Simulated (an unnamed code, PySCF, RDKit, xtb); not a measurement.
# Solving CH5AgSi, step by step

Task: start from the formula CH5AgSi, draw up candidate structures, narrow them down in stages, and characterise the one that lies lowest at 298.15 K.

Plan: many cheap relaxations first (GFN2-xTB), then density-functional screening, relaxation at B3LYP-D3(BJ)/def2-SVP, vibrations and a final energy. The numbers are computed, not measured.

6 further runs of the same task are left out: 6 set aside as unsound or not needed.

## (1) Drawing up candidates

All bonding patterns within simple valence rules are listed by program: one Lewis structure each, at most two rings and one unusual centre or charged pair. O–O, O–halogen and N–halogen bonds and N–N–N chains are not drawn. That gives 5 candidates.

```
label             SMILES     spin
 c113      C[SiH+][AgH-]  singlet
 c312  [CH2+][Ag-][SiH3]  singlet
 c471  [CH3][Ag-][SiH2+]  singlet
 c947    [SiH3][CH2][Ag]  singlet
 c962        C[SiH2][Ag]  singlet
```

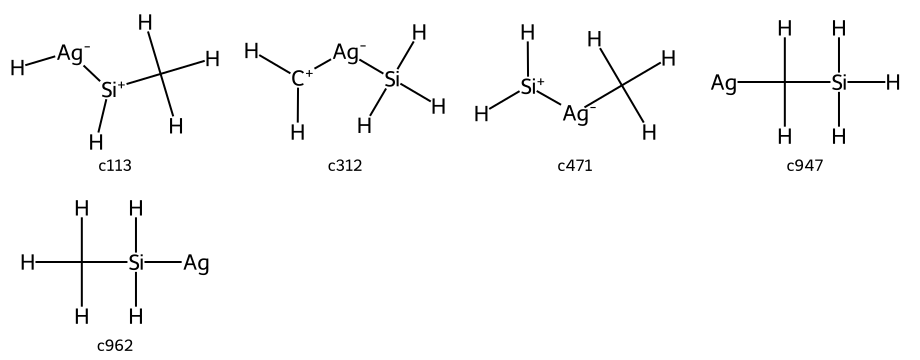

Structural formulas of the candidates.

Candidates are built by distance geometry, with a force field where one applies, in up to four conformers (letters a to d). 6 starts with atoms placed at random are added, to find patterns that the rules miss.

## (2) Search with GFN2-xTB

All 11 starts are relaxed the same way. One of them, c113a (enumerated, embedded by distance geometry and UFF), in full:

start.xyz

```xyz
8
c113a
C      0.755441     1.089959     0.262463
Ag    -0.742605    -0.895155    -2.520861
Si     0.032410    -0.552986    -0.059875
H     -0.009526     1.888727     0.031089
H      1.041023     1.171642     1.307352
H      1.643562     1.235957    -0.390404
H      0.785664    -1.765125     0.067748
H      0.800645    -0.574510    -2.516267
```

The run is started by

```console
xtb start.xyz --gfn 2 --opt
```

What it wrote (excerpt; [...] marks lines left out):

```text
* xtb version 6.7.1
[...]
          :  # basis functions                  29          :
[...]
          :  # electrons                        24          :
[...]
          :  Hamiltonian                  GFN2-xTB          :
[...]
          :  net charge                          0          :
          :  unpaired electrons                  0          :
[...]
   *** convergence criteria satisfied after 18 iterations ***
[...]
   *** GEOMETRY OPTIMIZATION CONVERGED AFTER 36 ITERATIONS ***
[...]
   *** convergence criteria satisfied after 3 iterations ***
[...]
         ::                     SUMMARY                     ::
         :::::::::::::::::::::::::::::::::::::::::::::::::::::
         :: total energy             -10.316669481118 Eh    ::
         :: gradient norm              0.000364217108 Eh/a0 ::
         :: HOMO-LUMO gap              1.261056526001 eV    ::
         ::.................................................::
         :: SCC energy               -10.396735859948 Eh    ::
         :: -> isotropic ES            0.013118248169 Eh    ::
         :: -> anisotropic ES          0.003535215366 Eh    ::
         :: -> anisotropic XC         -0.018026189263 Eh    ::
         :: -> dispersion             -0.004433739589 Eh    ::
         :: repulsion energy           0.080066378830 Eh    ::
         :: add. restraining           0.000000000000 Eh    ::
         :: total charge               0.000000000009 e     ::
         :::::::::::::::::::::::::::::::::::::::::::::::::::::
[...]
        12        2.0000           -0.3322031              -9.0397 (HOMO)
        13                         -0.2858602              -7.7787 (LUMO)
[...]
     #   Z          covCN         q      C6AA      α(0)
     1   6          3.646    -0.200    24.845     7.163
     2  47          1.848    -0.162   267.378    33.815
     3  14          2.709     0.452   177.010    29.220
     4   1          0.925     0.031     2.569     2.506
     5   1          0.925     0.044     2.400     2.423
     6   1          0.925     0.041     2.441     2.443
     7   1          0.908    -0.076     4.800     3.427
     8   1          0.920    -0.130     6.725     4.056
[...]
     #   Z sym  total        # sym  WBO       # sym  WBO       # sym  WBO
 ---------------------------------------------------------------------------
     1   6      3.979 --     3      0.991     4      0.987     6      0.974
                             5      0.973
     2  47      1.985 --     3      0.996     8      0.936
     3  14      3.016 --     2      0.996     1      0.991     7      0.939
     4   1      0.999 --     1      0.987
     5   1      0.998 --     1      0.973
     6   1      0.998 --     1      0.974
     7   1      0.994 --     3      0.939
     8   1      0.983 --     2      0.936
 ---------------------------------------------------------------------------
[...]
molecular dipole:
                 x           y           z       tot (Debye)
 q only:        0.239       0.207       1.433
   full:       -0.012       0.377       2.272       5.854
molecular quadrupole (traceless):
[...]
          | TOTAL ENERGY              -10.316669481118 Eh   |
          | GRADIENT NORM               0.000364217108 Eh/α |
          | HOMO-LUMO GAP               1.261056526001 eV   |
           -------------------------------------------------
[...]
```

## (3) The minima found

10 of the 11 relaxations converged; 1 ended on a minimum already found. 9 distinct structures remain:

```
label             start          SMILES after     spin  energy (kcal/mol)
 c849            random     [CH3][Si][AgH2] ‡  singlet                0.0
c113a             drawn     [CH3][SiH][AgH] ‡  singlet                1.3
 c518            random     [CH2][Si][AgH3] ‡  singlet               10.2
c962a             drawn           C[SiH2][Ag]  singlet               11.9
c947a  drawn and random       [SiH3][CH2][Ag]  singlet               33.1
c471a             drawn     [CH3][Ag][SiH2] ‡  singlet               36.3
 c178            random  [CH2]1[SiH][AgH2]1 ‡  singlet               39.0
 c135            random    [SiH2][CH][AgH2] ‡  singlet               57.1
 c991            random     [SiH3][CH][AgH] ‡  singlet               62.8
```

‡ marks the bonded skeleton alone, with all bonds drawn single: no Lewis structure was assigned that passes a check against the bond lengths.

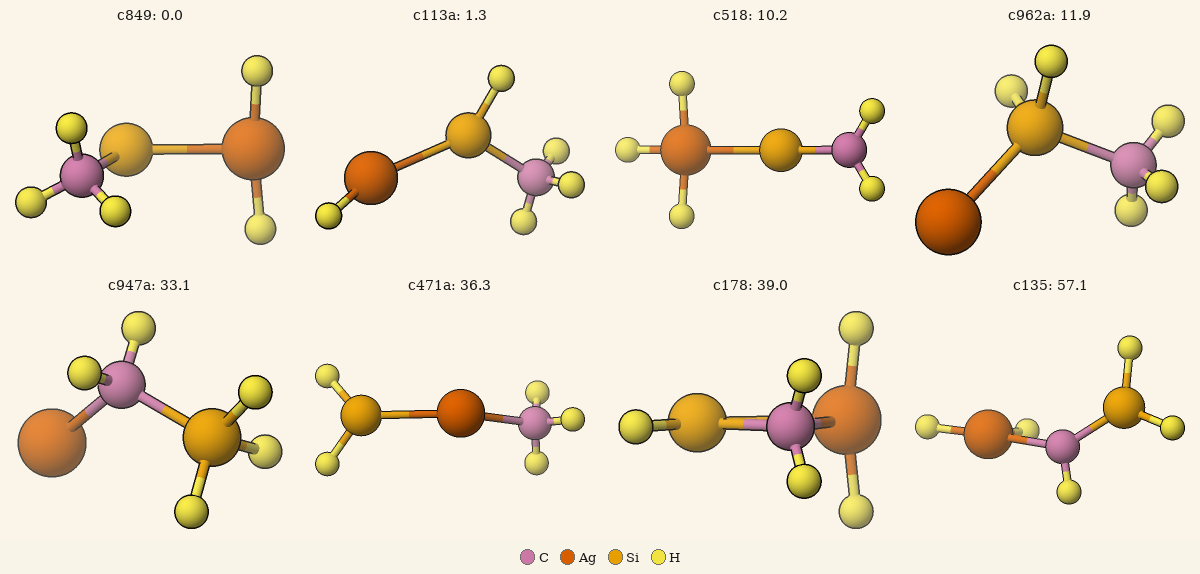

The 8 lowest minima that did not fall apart, with their GFN2-xTB energies in kcal/mol.

## (4) Second filter: single points

A choice of the minima (the low ones first, few conformers of a pattern, up to a cap) and the lowest that fell apart get a single point at r2SCAN-D4/def2-SVP on the tight-binding geometry, and one at HF/STO-3G for comparison. The lowest singlets are also tried as triplets at the same geometry (label ending in t). The first, c849:

input.yaml

```yaml
crystal:
  periodic: [false, false, false]
  atoms:
    - {symbol: C, position_ang: [-0.104662, 0.579326, -0.345541]}
    - {symbol: Ag, position_ang: [0.818256, -2.233590, 1.733791]}
    - {symbol: Si, position_ang: [-0.830486, -0.803491, 0.789348]}
    - {symbol: H, position_ang: [1.042544, -1.333712, 2.985058]}
    - {symbol: H, position_ang: [-0.052995, 0.233782, -1.376854]}
    - {symbol: H, position_ang: [0.900547, 0.872929, -0.042654]}
    - {symbol: H, position_ang: [0.868107, -3.171791, 0.491949]}
    - {symbol: H, position_ang: [-0.730842, 1.470096, -0.327247]}
basis:
  gaussian: {orbitals: def2-SVP}
hamiltonian: {xc: {name: r2SCAN}, dispersion: d4}
scf: {lower_state_search: "off"}
```

The run is started by

```console
dft run input.yaml --threads 1 --pin off --max-ram 2610MiB --events-out events.jsonl --progress --plain --runs-dir runs
```

What it wrote (excerpt; [...] marks lines left out):

```text
Warning: RAYON_NUM_THREADS=1 ignored (pool sized by the plan → 1); use --threads N
Functional definition: r2SCAN
  name "r2SCAN"
[...]
926 factors; their error is unknown
[...]
mean field -12988.91520640 eV, -477.3338296323 hartree, gradient 4.6e-6 eV, S^2 0.000000; 0 other end points of the search recorded, 0 dependent functions left out
reference -12988.91522290 eV, -477.3338302387 hartree; 22, 22 occupied and 66, 66 virtual orbitals, 926 factors
Total energy: -12988.95890519 eV, -477.3354355332 hartree
Checks for a lower state left out: stability, starts, cluster_reference, orbital_swaps, neighbouring_geometries, increment
```

It took 3.3 s on 1 thread of Arm Neoverse V1, shared host.

Relative energies in kcal/mol, each column from its lowest structure that stays in one piece:

```
 label                SMILES     spin  GFN2-xTB  HF/STO-3G  r2SCAN-D4/def2-SVP
 c962a           C[SiH2][Ag]  singlet      11.9        0.0                 0.0
 c947a       [SiH3][CH2][Ag]  singlet      33.1        7.1                20.8
 c113a     [CH3][SiH][AgH] ‡  singlet       1.3       20.5                38.4
 c471a     [CH3][Ag][SiH2] ‡  singlet      36.3       41.3                48.5
c962at           C[SiH2][Ag]  triplet         –          –                60.8
  c849     [CH3][Si][AgH2] ‡  singlet       0.0       17.3                66.3
c113at     [CH3][SiH][AgH] ‡  triplet         –          –                70.7
c947at       [SiH3][CH2][Ag]  triplet         –          –                73.7
  c518     [CH2][Si][AgH3] ‡  singlet      10.2       51.3               109.2
  c178  [CH2]1[SiH][AgH2]1 ‡  singlet      39.0       53.3               125.1
```

‡ marks the bonded skeleton alone, with all bonds drawn single: no Lewis structure was assigned that passes a check against the bond lengths.

## (5) Relaxing the best candidates

3 candidates are relaxed at B3LYP-D3(BJ)/def2-SVP (chosen among the lowest in one piece). The first, c962a:

input.yaml

```yaml
crystal:
  periodic: [false, false, false]
  atoms:
    - {symbol: C, position_ang: [1.195152, 0.880474, -0.062479]}
    - {symbol: Ag, position_ang: [0.728622, -1.784020, -2.609030]}
    - {symbol: Si, position_ang: [-0.102349, -0.360608, -0.767182]}
    - {symbol: H, position_ang: [1.556373, 1.560264, -0.828444]}
    - {symbol: H, position_ang: [0.759728, 1.481376, 0.729631]}
    - {symbol: H, position_ang: [2.056494, 0.365611, 0.352327]}
    - {symbol: H, position_ang: [-0.584704, -1.073090, 0.455757]}
    - {symbol: H, position_ang: [-1.270173, 0.517570, -1.083241]}
basis:
  gaussian:
    orbitals: def2-SVP
scf:
  lower_state_search: off
relax:
  f_tol: 0.003
hamiltonian:
  xc: {name: B3LYP}
  dispersion: d3bj
```

The run is started by

```console
dft run input.yaml --threads 1 --pin off --max-ram 2610MiB --events-out events.jsonl --progress --plain --runs-dir runs
```

What it wrote (excerpt; [...] marks lines left out):

```text
Warning: RAYON_NUM_THREADS=1 ignored (pool sized by the plan → 1); use --threads N
[...]
Functional definition: B3LYP
  name "B3LYP"
[...]
983 factors; integrals over basis functions are off by at most 3.3e-4 eV
[...]
mean field -12994.05524378 eV, -477.5227225220 hartree, gradient 2.2e-6 eV, S^2 0.000000; 0 other end points of the search recorded, 0 dependent functions left out
[...]
reference -12994.05550032 eV, -477.5227319497 hartree; 22, 22 occupied and 66, 66 virtual orbitals, 983 factors
relax step   1: F+E_penalty+E_count = -12994.35752115 eV  Δ(F+E_penalty+E_count) = +0.000e0 eV  max|allowed force component| = 6.492e-1 eV/Å  Δτ_max = 0.0000 Å  (15 SCF iters, accepted)
[...]
relax step   5: F+E_penalty+E_count = -12994.47615135 eV  Δ(F+E_penalty+E_count) = -1.691e-4 eV  max|allowed force component| = 8.748e-3 eV/Å  Δτ_max = 0.0050 Å  (13 SCF iters, accepted)
[...]
Total energy: -12994.47642371 eV, -477.5382005989 hartree
Atom 0 at     1.208152     0.888838    -0.059412 Å, force     0.000341     0.000159     0.000021 eV/Å
Atom 1 at     0.695581    -1.708667    -2.506103 Å, force     0.000224    -0.000200    -0.000187 eV/Å
Atom 2 at    -0.112144    -0.307690    -0.709200 Å, force    -0.000786     0.000089     0.000379 eV/Å
Atom 3 at     1.558225     1.560206    -0.858552 Å, force    -0.000027    -0.000043     0.000045 eV/Å
Atom 4 at     0.796049     1.507208     0.755589 Å, force     0.000014     0.000134     0.000403 eV/Å
Atom 5 at     2.078787     0.339605     0.330787 Å, force     0.000263     0.000055    -0.000331 eV/Å
Atom 6 at    -0.590218    -1.169733     0.417840 Å, force    -0.000187     0.000106    -0.000215 eV/Å
Atom 7 at    -1.295289     0.477810    -1.183611 Å, force     0.000157    -0.000300    -0.000115 eV/Å
Dipole moment:     0.229080    -0.131521    -0.236182 e Å
Checks for a lower state left out: stability, starts, cluster_reference, orbital_swaps, neighbouring_geometries, increment
```

Run time: 19 s. Hardware: 1 thread of Arm Neoverse V1, shared host.

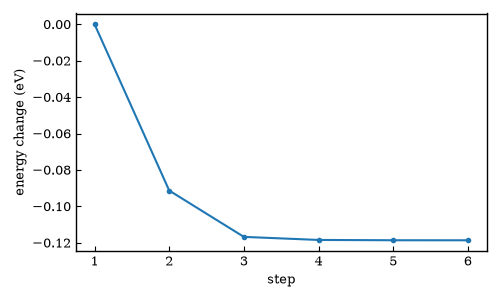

Energy along the run, all evaluated steps.

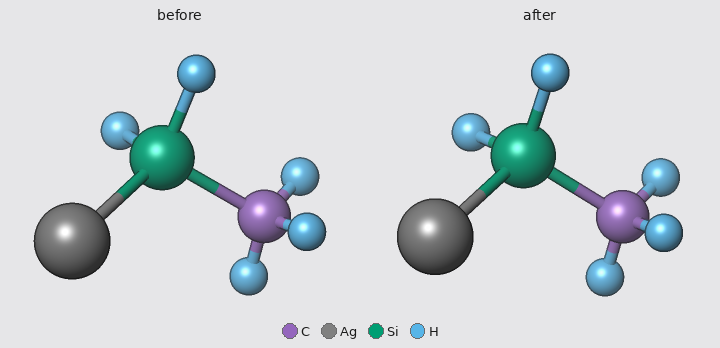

Before and after, at one scale.

After the run. Bond lengths: C1–Si3 1.897 Å, Ag2–Si3 2.417 Å, C1–H4 1.101 Å, C1–H5 1.103 Å, C1–H6 1.101 Å, Si3–H7 1.497 Å, Si3–H8 1.497 Å. Some angles: C1–Si3–Ag2 112.8°, C1–Si3–H7 109.1°, C1–Si3–H8 109.1°, Ag2–Si3–H7 109.4°, Ag2–Si3–H8 109.4°, Si3–C1–H4 110.9°, Si3–C1–H5 110.3°, Si3–C1–H6 110.9°, H7–Si3–H8 106.8°, H4–C1–H5 108.3°.

## (6) The relaxed candidates

```
label     spin  r2SCAN-D4/def2-SVP (kcal/mol)  B3LYP-D3(BJ)/def2-SVP, relaxed (kcal/mol)  time
c962a  singlet                            0.0                                        0.0  19 s
c947a  singlet                           20.8                                       21.0  23 s
c113a  singlet                           38.4                                       40.0  43 s
```

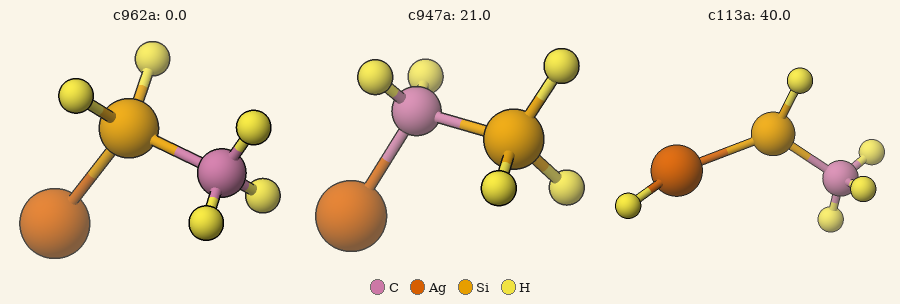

The relaxed structures, with energies at B3LYP-D3(BJ)/def2-SVP in kcal/mol.

## (7) Vibrations and thermal terms

The lowest few in one piece go on as finalists. Harmonic vibrations at B3LYP-D3(BJ)/def2-SVP test each finalist and give the zero-point energy and the thermal terms. The first, c962a:

input.yaml

```yaml
crystal:
  periodic: [false, false, false]
  atoms:
    - {symbol: C, position_ang: [1.208152, 0.888838, -0.059412]}
    - {symbol: Ag, position_ang: [0.695581, -1.708667, -2.506103]}
    - {symbol: Si, position_ang: [-0.112144, -0.307690, -0.709200]}
    - {symbol: H, position_ang: [1.558225, 1.560206, -0.858552]}
    - {symbol: H, position_ang: [0.796049, 1.507208, 0.755589]}
    - {symbol: H, position_ang: [2.078787, 0.339605, 0.330787]}
    - {symbol: H, position_ang: [-0.590218, -1.169733, 0.417840]}
    - {symbol: H, position_ang: [-1.295289, 0.477810, -1.183611]}
basis:
  gaussian:
    orbitals: def2-SVP
scf:
  lower_state_search: off
hamiltonian:
  xc: {name: B3LYP}
  dispersion: d3bj
phonons: {}
```

The run is started by

```console
dft run input.yaml --threads 1 --pin off --max-ram 2610MiB --events-out events.jsonl --progress --plain --runs-dir runs
```

What it wrote (excerpt; [...] marks lines left out):

```text
Warning: RAYON_NUM_THREADS=1 ignored (pool sized by the plan → 1); use --threads N
[... 2 set-up lines as earlier in the session ...]
[...]
983 factors; integrals over basis functions are off by at most 3.4e-4 eV
[...]
mean field -12994.16712582 eV, -477.5268341109 hartree, gradient 2.9e-6 eV, S^2 0.000000; 0 other end points of the search recorded, 0 dependent functions left out
[...]
reference -12994.16738154 eV, -477.5268435085 hartree; 22, 22 occupied and 66, 66 virtual orbitals, 983 factors
[...]
983 factors; integrals over basis functions are off by at most 3.4e-4 eV
mean field -12994.16701049 eV, -477.5268298729 hartree, gradient 1.5e-6 eV, S^2 0.000000; 0 other end points of the search recorded, 0 dependent functions left out
[...]
reference -12994.16726622 eV, -477.5268392707 hartree; 22, 22 occupied and 66, 66 virtual orbitals, 983 factors
[...]
983 factors; integrals over basis functions are off by at most 3.4e-4 eV
[...]
Atom 1 at     0.695581    -1.708667    -2.506103 Å, force     0.000223    -0.000201    -0.000186 eV/Å
Atom 2 at    -0.112144    -0.307690    -0.709200 Å, force    -0.000781     0.000084     0.000369 eV/Å
Atom 3 at     1.558225     1.560206    -0.858552 Å, force    -0.000026    -0.000037     0.000043 eV/Å
Atom 4 at     0.796049     1.507208     0.755589 Å, force     0.000004     0.000148     0.000419 eV/Å
Atom 5 at     2.078787     0.339605     0.330787 Å, force     0.000263     0.000057    -0.000330 eV/Å
Atom 6 at    -0.590218    -1.169733     0.417840 Å, force    -0.000188     0.000102    -0.000209 eV/Å
Atom 7 at    -1.295289     0.477810    -1.183611 Å, force     0.000153    -0.000295    -0.000116 eV/Å
Dipole moment:     0.229079    -0.131520    -0.236182 e Å
Vibrations: 137.55 172.99 287.62 402.41 593.89 661.65 688.08 864.18 890.89 947.87 1261.58 1433.83 1437.81 2183.16 2188.09 3029.01 3118.61 3133.18 cm⁻¹, zero-point energy 1.452625 eV
Checks for a lower state left out: stability, starts, cluster_reference, orbital_swaps, neighbouring_geometries, increment
```

Wall time 2.2 min (1 thread of Arm Neoverse V1, shared host).

## (8) Zero-point energy and free-energy terms

At 298.15 K and 1 atm, ideal gas, rigid rotor and harmonic oscillator:

```
label             SMILES     spin  point group  lowest mode (cm⁻¹)  zero-point (kcal/mol)  G − E (kcal/mol)
c962a        C[SiH2][Ag]  singlet           Cs                 138                   33.5              14.7
c947a    [SiH3][CH2][Ag]  singlet           Cs                 125                   31.7              12.9
c113a  [CH3][SiH][AgH] ‡  singlet           C1                  88                   30.9              11.0
```

Chiral structures get −RT ln 2 for their mirror image.

‡ marks the bonded skeleton alone, with all bonds drawn single: no Lewis structure was assigned that passes a check against the bond lengths.

## (9) The final energy

Single points at CCSD(T)/def2-TZVP on the refined geometries decide the order.

c962a, CCSD(T)/def2-TZVP:

Edit input.yaml of step 7 so:

```diff
@@ -13,8 +13,5 @@
   gaussian:
-    orbitals: def2-SVP
-scf:
-  lower_state_search: off
-hamiltonian:
-  xc: {name: B3LYP}
-  dispersion: d3bj
-phonons: {}
+    orbitals: def2-TZVP
+correlation:
+  method: ccsd_t
+  frozen_orbitals: {H: 0, Si: 5, Ag: 0, C: 1}
```

The run is started by

```console
dft run input.yaml --threads 1 --pin off --max-ram 2610MiB --events-out events.jsonl --progress --plain --runs-dir runs
```

What it wrote (excerpt; [...] marks lines left out):

```text
Warning: RAYON_NUM_THREADS=1 ignored (pool sized by the plan → 1); use --threads N
Functional definition: HF
  name "HF"
[...]
1051 factors; integrals over basis functions are off by at most 1.0e-3 eV
[...]
mean field -12948.48237495 eV, -475.8479504827 hartree, gradient 3.4e-6 eV, S^2 0.000000; 1 other end points of the search recorded, 0 dependent functions left out
6 core orbitals not correlated, not the lowest: weight in the atoms' cores, before any rotation towards them, 1.000 or more for the frozen orbitals, at most 0.000 for the correlated occupied ones
reference -12948.48237495 eV, -475.8479504827 hartree; 16, 16 occupied and 116, 116 virtual orbitals, 1051 factors
second order -21.45358492 eV of doubles, -0.00000000 eV of singles
cycle   1  -20.90415200 eV  change    5.5e-1 eV  update   1.2e-1
[...]
cycle  11  -21.59116692 eV  change    3.9e-5 eV  update   2.0e-5
perturbative correction -0.65517660 eV, -0.0240772959 hartree
Total energy: -12970.72871847 eV, -476.6654885281 hartree
```

It took 67 s on 1 thread of Arm Neoverse V1, shared host; peak memory 0.98 GiB.

## (10) c947a at CCSD(T)/def2-TZVP

input.yaml

```yaml
crystal:
  periodic: [false, false, false]
  atoms:
    - symbol: C
      position_ang: [0.227070, -0.680059, -0.423458]
    - symbol: Ag
      position_ang: [-1.516690, -0.643176, -1.629416]
    - symbol: Si
      position_ang: [1.029746, 1.007080, -0.363788]
    - symbol: H
      position_ang: [1.431964, 1.462825, -1.729016]
    - symbol: H
      position_ang: [2.268971, 1.012991, 0.484562]
    - symbol: H
      position_ang: [0.101372, 2.027506, 0.210827]
    - symbol: H
      position_ang: [-0.111412, -1.029526, 0.564178]
    - symbol: H
      position_ang: [0.874697, -1.447684, -0.874511]
basis:
  gaussian: {orbitals: def2-TZVP}
correlation: {method: ccsd_t, frozen_orbitals: {H: 0, Si: 5, Ag: 0, C: 1}}
```

The run is started by

```console
dft run input.yaml --threads 1 --pin off --max-ram 2610MiB --events-out events.jsonl --progress --plain --runs-dir runs
```

What it wrote (excerpt; [...] marks lines left out):

```text
Warning: RAYON_NUM_THREADS=1 ignored (pool sized by the plan → 1); use --threads N
[... 2 set-up lines as earlier in the session ...]
[...]
1052 factors; integrals over basis functions are off by at most 9.4e-4 eV
[...]
mean field -12947.69011268 eV, -475.8188353815 hartree, gradient 3.6e-6 eV, S^2 0.000000; 0 other end points of the search recorded, 0 dependent functions left out
6 core orbitals not correlated, not the lowest: weight in the atoms' cores, before any rotation towards them, 1.000 or more for the frozen orbitals, at most 0.000 for the correlated occupied ones
reference -12947.69011268 eV, -475.8188353815 hartree; 16, 16 occupied and 116, 116 virtual orbitals, 1052 factors
second order -21.46952113 eV of doubles, -0.00000000 eV of singles
cycle   1  -20.85741785 eV  change    6.1e-1 eV  update   1.2e-1
[...]
cycle  13  -21.57032520 eV  change   -2.5e-6 eV  update   4.6e-6
perturbative correction -0.66248619 eV, -0.0243459185 hartree
Total energy: -12969.92292408 eV, -476.6358761303 hartree
```

Wall time 72 s (1 thread of Arm Neoverse V1, shared host); peak memory 0.98 GiB.

(Part 1 of 2 ends here.)
